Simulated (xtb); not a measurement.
# C2H7S+ (SMILES C[SH+]C) at GFN1-xTB

Aim: the vertical ionisation energy of C2H7S+ at GFN1-xTB, from 2 runs. 

Program for the calculation: xtb 6.7.1.

3 further runs of the same task are left out: 3 set aside as unsound or not needed.

## (1) The molecule

C2H7S+ has 10 atoms, charge +1, and is taken as a singlet. As SMILES, `C[SH+]C`. The coordinates come from a GFN2-xTB relaxation.

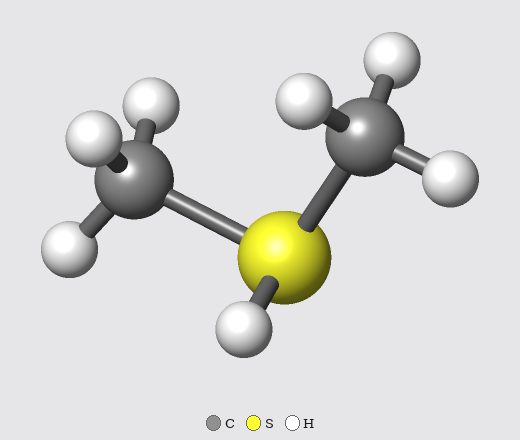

The structure, seen from a chosen angle (carbon grey, sulfur yellow, hydrogen white).

## (2) Energy and forces at GFN1-xTB

input.xyz

```xyz
10

C     -1.158030     0.659910    -0.468180
S     -0.246960    -0.909050    -0.425520
C      1.054840    -0.525160     0.778830
H     -1.864920     0.620690    -1.293020
H     -0.483740     1.501340    -0.589850
H     -1.710520     0.751030     0.463840
H      0.493980    -0.699860    -1.541600
H      0.599340    -0.500050     1.766010
H      1.789910    -1.325670     0.751890
H      1.526110     0.426830     0.557600
```

Launch:

```console
$ xtb input.xyz -c 1 --json --gfn 1 --grad > xtb.out
```

Log:

```text
* xtb version 6.7.1
[...]
          :  # basis functions                  32          :
[...]
          :  # electrons                        20          :
[...]
          :  Hamiltonian                  GFN1-xTB          :
[...]
          :  net charge                          1          :
          :  unpaired electrons                  0          :
[...]
   *** convergence criteria satisfied after 9 iterations ***
[...]
         ::                     SUMMARY                     ::
         :::::::::::::::::::::::::::::::::::::::::::::::::::::
         :: total energy             -11.218740197652 Eh    ::
         :: gradient norm              0.019504270906 Eh/a0 ::
         :: HOMO-LUMO gap              6.815604153115 eV    ::
         ::.................................................::
         :: SCC energy               -11.341156608861 Eh    ::
         :: -> electrostatic           0.121805548774 Eh    ::
         :: repulsion energy           0.125187810377 Eh    ::
         :: dispersion energy         -0.002771399168 Eh    ::
         :: halogen bond corr.         0.000000000000 Eh    ::
         :: add. restraining           0.000000000000 Eh    ::
         :: total charge               1.000000000000 e     ::
         :::::::::::::::::::::::::::::::::::::::::::::::::::::
[...]
        10        2.0000           -0.7243343             -19.7101 (HOMO)
        11                         -0.4738655             -12.8945 (LUMO)
[...]
     #   Z sym  total        # sym  WBO       # sym  WBO       # sym  WBO
 ---------------------------------------------------------------------------
     1   6 C    3.898 --     5 H    0.981     6 H    0.975     4 H    0.970
                             2 S    0.936
     2  16 S    2.812 --     3 C    0.936     1 C    0.936     7 H    0.913
     3   6 C    3.898 --    10 H    0.981     8 H    0.975     9 H    0.970
                             2 S    0.936
     4   1 H    0.989 --     1 C    0.970
     5   1 H    0.991 --     1 C    0.981
     6   1 H    0.989 --     1 C    0.975
     7   1 H    0.945 --     2 S    0.913
     8   1 H    0.989 --     3 C    0.975
     9   1 H    0.989 --     3 C    0.970
    10   1 H    0.991 --     3 C    0.981
 ---------------------------------------------------------------------------
[...]
          | TOTAL ENERGY              -11.218740197652 Eh   |
          | GRADIENT NORM               0.019504270906 Eh/α |
          | HOMO-LUMO GAP               6.815604153115 eV   |
           -------------------------------------------------
[...]
```

Standard error:

```text
normal termination of xtb
```

It took 0.038 s on 1 thread of Intel Xeon Platinum 8259CL at 2.50GHz (Skylake/Cascade Lake), shared host.

## (3) Doublet [C2H7S]2+ at the same level

detailed.inp

```
$chrg 2
$spin 1
$end
```

coord

```
$coord angs
    -1.1580300     0.6599100    -0.4681800  C
    -0.2469600    -0.9090500    -0.4255200  S
     1.0548400    -0.5251600     0.7788300  C
    -1.8649200     0.6206900    -1.2930200  H
    -0.4837400     1.5013400    -0.5898500  H
    -1.7105200     0.7510300     0.4638400  H
     0.4939800    -0.6998600    -1.5416000  H
     0.5993400    -0.5000500     1.7660100  H
     1.7899100    -1.3256700     0.7518900  H
     1.5261100     0.4268300     0.5576000  H
$end
```

Launch:

```console
$ xtb coord --gfn1 --input detailed.inp --grad > coord.out 2> xtb.err
```

Log, shortened:

```text
* xtb version 6.7.1
[...]
[WARNING] Please study the warnings concerning your input carefully
-1- prog_main_parseArguments: The use of '--gfn1' is discouraged, please use '--gfn 1' next time
########################################################################
[...]
          :  # basis functions                  32          :
[...]
          :  # electrons                        19          :
[...]
          :  Hamiltonian                  GFN1-xTB          :
[...]
          :  net charge                          2          :
          :  unpaired electrons                  1          :
[...]
   *** convergence criteria satisfied after 13 iterations ***
[...]
         ::                     SUMMARY                     ::
         :::::::::::::::::::::::::::::::::::::::::::::::::::::
         :: total energy             -10.372890838908 Eh    ::
         :: gradient norm              0.054176590748 Eh/a0 ::
         :: HOMO-LUMO gap              6.526084609576 eV    ::
         ::.................................................::
         :: SCC energy               -10.495307250118 Eh    ::
         :: -> electrostatic           0.469611831391 Eh    ::
         :: repulsion energy           0.125187810377 Eh    ::
         :: dispersion energy         -0.002771399168 Eh    ::
         :: halogen bond corr.         0.000000000000 Eh    ::
         :: add. restraining           0.000000000000 Eh    ::
         :: total charge               2.000000000000 e     ::
         :::::::::::::::::::::::::::::::::::::::::::::::::::::
[...]
        10        1.2698           -0.9667143             -26.3056 (HOMO)
        11                         -0.7268851             -19.7795 (LUMO)
[...]
          | TOTAL ENERGY              -10.372890838908 Eh   |
          | GRADIENT NORM               0.054176590748 Eh/α |
          | HOMO-LUMO GAP               6.526084609576 eV   |
           -------------------------------------------------
[...]
```

Standard error:

```text
normal termination of xtb
```

Wall time 0.038 s (1 thread of Intel Xeon Platinum 8259CL at 2.50GHz (Skylake/Cascade Lake), shared host).

## (4) Results

At GFN1-xTB:

| quantity | value |
| --- | --- |
| singlet C2H7S+: total energy | -11.21874 Eh |
| singlet C2H7S+: HOMO energy | -19.71 eV |
| singlet C2H7S+: LUMO energy | -12.89 eV |
| singlet C2H7S+: HOMO–LUMO gap | 6.82 eV |
| singlet C2H7S+: dispersion energy | -7.28 kJ/mol |
| singlet C2H7S+: largest force on an atom | 0.757 eV/Å |
| doublet [C2H7S]2+: total energy | -10.37289 Eh |
| doublet [C2H7S]2+: HOMO energy (partly filled) | -26.31 eV |
| doublet [C2H7S]2+: LUMO energy | -19.78 eV |
| doublet [C2H7S]2+: dispersion energy | -7.28 kJ/mol |
| doublet [C2H7S]2+: largest force on an atom | 1.657 eV/Å |
| vertical ionisation energy (to the doublet dication) | 23.017 eV |

**Reading.** Removing an electron at fixed nuclei costs 23.02 eV (2221 kJ/mol). The largest force (singlet C2H7S+) is 0.76 eV/Å: the shape isn't a stationary point for this species at this level. xTB total energies overstate such differences by several eV unless an empirical shift is taken off; none is applied here. Mulliken charges (doublet [C2H7S]2+) run from +0.07 on C1 to +0.37 on H7.
